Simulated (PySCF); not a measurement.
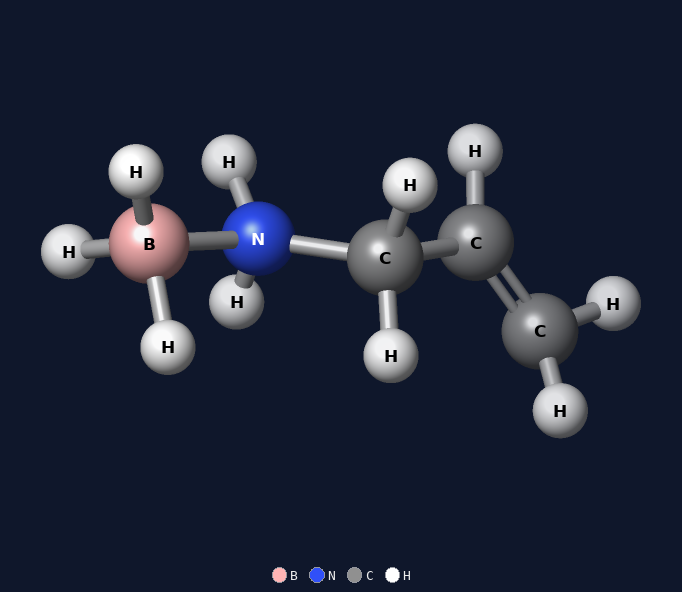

Geometry: a frame of a GFN2-xTB molecular-dynamics simulation, not a minimum. Level of theory: PBE0/def2-SVPD, gas phase (PySCF 2.14.0). Excitations: vertical, linear response.

Computed properties:

The species is C₃H₁₀BN (`[BH3-][NH2+]CC=C`).
- dipole moment: 5.25 D
- HOMO energy (Kohn–Sham orbital): −7.48 eV
- LUMO energy (Kohn–Sham orbital): −0.83 eV
- HOMO–LUMO gap: 6.65 eV
- mean static polarisability: 68.4 bohr³
- lowest vertical singlet excitation: 5.80 eV
- its oscillator strength: 0.000
- brightest of the 5 lowest singlets: 6.08 eV
- its oscillator strength: 0.04

The TDDFT PBE0/def2-SVPD run behind this (15 atoms in its input) took 31 s (wall time) on one thread of Arm Neoverse N1, with a peak memory of 0.75 GiB. The host was shared, so the time is rough.
